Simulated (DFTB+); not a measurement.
## Run report: PH3S, geometry relaxation (part 1 of 2)

The run: geometry relaxation of PH3S, SMILES [PH3]=S. Method and program: DFTB2, R-SCC (DFTB+ 25.1).

The geometry comes from this level: GFN2-xTB.

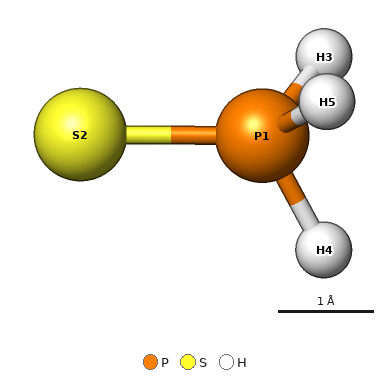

*The input geometry (ball-and-stick view, seen at a tilt; atoms are numbered from 1 in the order of the input).*

Input file (dftb_in.hsd)
```
Geometry = GenFormat {
  5 C
  P S H
     1  1      0.007920     -0.006600      0.007660
     2  2      1.261690     -0.941140      1.111260
     3  3     -1.166840      0.461930      0.594540
     4  3     -0.532470     -0.676580     -1.089190
     5  3      0.429710      1.162380     -0.624270
}
Driver = ConjugateGradient {
  MovedAtoms = 1:-1
  MaxForceComponent = 0.001
  MaxSteps = 100
  AppendGeometries = Yes
}
Hamiltonian = DFTB {
  SCC = Yes
  SlaterKosterFiles = Type2FileNames {
    Prefix = "slakos/"
    Separator = ""
    Suffix = ".spl"
    LowerCaseTypeName = Yes
  }
  MaxAngularMomentum = {
    P = "d"
    S = "d"
    H = "s"
  }
}
Analysis = {
  PrintForces = Yes
}
Options = {
  WriteResultsTag = Yes
}
InputVersion = 25.1
```

Command:
```bash
dftb+ > run.log
```

The program's output
```
|  DFTB+ development version (commit: a23bfb2)

Reading input file 'dftb_in.hsd'
Parser version: 14

--------------------------------------------------------------------------------
Reading SK-files:
./slakos/pp.spl
./slakos/ps.spl
./slakos/ph.spl
./slakos/ss.spl
./slakos/sh.spl
./slakos/hh.spl
Done.
WARNING!
-> This driver is deprecated and will be removed in future versions.
Please use the GeometryOptimisation driver instead.
Path: dftbplusinput/Driver/ConjugateGradient
Line: 10-15 (File: dftb_in.hsd)

Processed input in HSD format written to 'dftb_pin.hsd'

Starting initialization...
--------------------------------------------------------------------------------
OpenMP threads:              1
Chosen random seed:          1652324591
Current stacksize:           unlimited
Mode:                        Conjugate gradient relaxation
Self consistent charges:     Yes
SCC-tolerance:                 0.100000E-04
Max. scc iterations:                    100
Shell resolved Hubbard:      No
Spin polarisation:           No
Nr. of up electrons:             7.000000
Nr. of down electrons:           7.000000
Periodic boundaries:         No
Electronic solver:           Relatively robust
Mixer:                       Broyden mixer
Mixing parameter:                  0.200000
Nr. of chrg. vec. in memory:            100
Max. SCC-cycles:                        100
Nr. of moved atoms:                       5
Max. nr. of geometry steps:             100
Force tolerance:               0.100000E-02
Electronic temperature:              0.100000E-07 H      0.272114E-06 eV
Initial charges:             Set automatically (system chrg:   0.000E+00)
Included shells:             P:  s, p, d
                             S:  s, p, d
                             H:  s
Extra options:
                             Mulliken analysis
Force type                   original

--------------------------------------------------------------------------------

***  Geometry step: 0

 iSCC Total electronic   Diff electronic      SCC error
    1   -0.53696465E+01    0.00000000E+00    0.63680614E+00
    2   -0.53960268E+01   -0.53696465E+01    0.28759902E+00
    3   -0.54028675E+01   -0.26380357E-01    0.27752817E-01
    4   -0.54028985E+01   -0.68406709E-02    0.24495463E-01
    5   -0.54029426E+01   -0.30952405E-04    0.37486461E-02
    6   -0.54029437E+01   -0.44097966E-04    0.66198921E-04
    7   -0.54029437E+01   -0.11810627E-05    0.13498995E-05

Total Energy:                       -5.3320684000 H         -145.0930 eV
Extrapolated to 0K:                 -5.3320684000 H         -145.0930 eV
Total Mermin free energy:           -5.3320684000 H         -145.0930 eV
Force related energy:               -5.3320684000 H         -145.0930 eV

Maximal force component:             0.214345E-01
Averaged force norm:                 0.214312E-01

--------------------------------------------------------------------------------

***  Geometry step: 1

 iSCC Total electronic   Diff electronic      SCC error
    1   -0.53645120E+01    0.00000000E+00    0.15677852E+00
    2   -0.53666473E+01    0.38431706E-01    0.55490969E-01
    3   -0.53669775E+01   -0.21353168E-02    0.22118207E-01
    4   -0.53669840E+01   -0.33011933E-03    0.34720857E-02
    5   -0.53669851E+01   -0.65068501E-05    0.70344876E-04
    6   -0.53669851E+01   -0.11625735E-05    0.11654883E-05

Total Energy:                       -5.3294860159 H         -145.0227 eV
Extrapolated to 0K:                 -5.3294860159 H         -145.0227 eV
Total Mermin free energy:           -5.3294860159 H         -145.0227 eV
Force related energy:               -5.3294860159 H         -145.0227 eV

Maximal force component:             0.362014E-01
Averaged force norm:                 0.323756E-01

--------------------------------------------------------------------------------

***  Geometry step: 2

 iSCC Total electronic   Diff electronic      SCC error
    1   -0.53856154E+01    0.00000000E+00    0.79897968E-01
    2   -0.53861651E+01   -0.18630220E-01    0.27648461E-01
    3   -0.53862468E+01   -0.54977059E-03    0.11177332E-01
    4   -0.53862494E+01   -0.81685518E-04    0.66967311E-03
    5   -0.53862494E+01   -0.25698913E-05    0.70735024E-05

Total Energy:                       -5.3339479436 H         -145.1441 eV
Extrapolated to 0K:                 -5.3339479436 H         -145.1441 eV
Total Mermin free energy:           -5.3339479436 H         -145.1441 eV
Force related energy:               -5.3339479436 H         -145.1441 eV

Maximal force component:             0.118587E-01
Averaged force norm:                 0.126812E-01

--------------------------------------------------------------------------------

***  Geometry step: 3

 iSCC Total electronic   Diff electronic      SCC error
    1   -0.53740724E+01    0.00000000E+00    0.10205520E-01
    2   -0.53740732E+01    0.12177041E-01    0.63947557E-02
    3   -0.53740736E+01   -0.83870667E-06    0.54653879E-03
    4   -0.53740737E+01   -0.41339607E-06    0.13452884E-05

Total Energy:                       -5.3343221007 H         -145.1543 eV
Extrapolated to 0K:                 -5.3343221007 H         -145.1543 eV
Total Mermin free energy:           -5.3343221007 H         -145.1543 eV
Force related energy:               -5.3343221007 H         -145.1543 eV

Maximal force component:             0.111821E-01
Averaged force norm:                 0.889599E-02

--------------------------------------------------------------------------------

***  Geometry step: 4

 iSCC Total electronic   Diff electronic      SCC error
    1   -0.53783967E+01    0.00000000E+00    0.33333763E-02
    2   -0.53783968E+01   -0.43230055E-02    0.21230435E-02
    3   -0.53783968E+01   -0.79465582E-07    0.15527907E-03
    4   -0.53783968E+01   -0.44289401E-07    0.40825259E-06

Total Energy:                       -5.3345116383 H         -145.1594 eV
Extrapolated to 0K:                 -5.3345116383 H         -145.1594 eV
Total Mermin free energy:           -5.3345116383 H         -145.1594 eV
Force related energy:               -5.3345116383 H         -145.1594 eV

Maximal force component:             0.959261E-02
Averaged force norm:                 0.843672E-02

--------------------------------------------------------------------------------

***  Geometry step: 5

 iSCC Total electronic   Diff electronic      SCC error
    1   -0.53877750E+01    0.00000000E+00    0.48094186E-01
    2   -0.53879681E+01   -0.93782274E-02    0.17339664E-01
    3   -0.53880000E+01   -0.19308803E-03    0.65326008E-02
    4   -0.53880008E+01   -0.31833279E-04    0.23982484E-03
    5   -0.53880009E+01   -0.89498849E-06    0.11888807E-05

Total Energy:                       -5.3344867220 H         -145.1588 eV
Extrapolated to 0K:                 -5.3344867220 H         -145.1588 eV
Total Mermin free energy:           -5.3344867220 H         -145.1588 eV
Force related energy:               -5.3344867220 H         -145.1588 eV

Maximal force component:             0.138278E-01
Averaged force norm:                 0.110935E-01

--------------------------------------------------------------------------------

***  Geometry step: 6

 iSCC Total electronic   Diff electronic      SCC error
    1   -0.53828335E+01    0.00000000E+00    0.25892909E-01
    2   -0.53828898E+01    0.51673085E-02    0.93622956E-02
    3   -0.53828991E+01   -0.56227505E-04    0.35395084E-02
    4   -0.53828993E+01   -0.92932349E-05    0.74737666E-04
    5   -0.53828993E+01   -0.24293048E-06    0.14251582E-06

Total Energy:                       -5.3348540670 H         -145.1688 eV
Extrapolated to 0K:                 -5.3348540670 H         -145.1688 eV
Total Mermin free energy:           -5.3348540670 H         -145.1688 eV
Force related energy:               -5.3348540670 H         -145.1688 eV

Maximal force component:             0.212281E-02
Averaged force norm:                 0.266650E-02

--------------------------------------------------------------------------------

***  Geometry step: 7

 iSCC Total electronic   Diff electronic      SCC error
    1   -0.53849446E+01    0.00000000E+00    0.73063056E-02
    2   -0.53849492E+01   -0.20452605E-02    0.26191289E-02
    3   -0.53849500E+01   -0.46232425E-05    0.15207800E-02
    4   -0.53849500E+01   -0.79286238E-06    0.59071743E-05

Total Energy:                       -5.3349936996 H         -145.1726 eV
Extrapolated to 0K:                 -5.3349936996 H         -145.1726 eV
Total Mermin free energy:           -5.3349936996 H         -145.1726 eV
Force related energy:               -5.3349936996 H         -145.1726 eV

Maximal force component:             0.184160E-02
Averaged force norm:                 0.167174E-02

--------------------------------------------------------------------------------

***  Geometry step: 8

 iSCC Total electronic   Diff electronic      SCC error
    1   -0.53880414E+01    0.00000000E+00    0.11753510E-01
    2   -0.53880532E+01   -0.30913663E-02    0.42754686E-02
    3   -0.53880553E+01   -0.11802173E-04    0.25880281E-02
    4   -0.53880554E+01   -0.20904033E-05    0.15626872E-04
    5   -0.53880554E+01   -0.10941081E-06    0.98463162E-06

Total Energy:                       -5.3349665255 H         -145.1718 eV
Extrapolated to 0K:                 -5.3349665255 H         -145.1718 eV
Total Mermin free energy:           -5.3349665255 H         -145.1718 eV
Force related energy:               -5.3349665255 H         -145.1718 eV

Maximal force component:             0.362168E-02
Averaged force norm:                 0.382001E-02

--------------------------------------------------------------------------------

***  Geometry step: 9

 iSCC Total electronic   Diff electronic      SCC error
    1   -0.53862644E+01    0.00000000E+00    0.69417483E-02
    2   -0.53862686E+01    0.17909837E-02    0.24876025E-02
    3   -0.53862693E+01   -0.41793673E-05    0.15346278E-02
    4   -0.53862693E+01   -0.72117746E-06    0.53113250E-05

Total Energy:                       -5.3350200908 H         -145.1733 eV
Extrapolated to 0K:                 -5.3350200908 H         -145.1733 eV
Total Mermin free energy:           -5.3350200908 H         -145.1733 eV
Force related energy:               -5.3350200908 H         -145.1733 eV

Maximal force component:             0.211307E-02
Averaged force norm:                 0.221747E-02

--------------------------------------------------------------------------------

***  Geometry step: 10

 iSCC Total electronic   Diff electronic      SCC error
    1   -0.53857430E+01    0.00000000E+00    0.13865309E-02
    2   -0.53857431E+01    0.52633228E-03    0.11872318E-02
    3   -0.53857431E+01   -0.99651418E-07    0.50856968E-03
    4   -0.53857432E+01   -0.32031666E-07    0.10481315E-05

Total Energy:                       -5.3350419986 H         -145.1739 eV
Extrapolated to 0K:                 -5.3350419986 H         -145.1739 eV
Total Mermin free energy:           -5.3350419986 H         -145.1739 eV
Force related energy:               -5.3350419986 H         -145.1739 eV

Maximal force component:             0.377044E-02
Averaged force norm:                 0.348314E-02
```

The DFTB+ run behind this (5 atoms in its input) took 0.16 s (wall time) on one thread of Intel Xeon Platinum 8488C (Sapphire Rapids). The host was shared, so the time is rough.
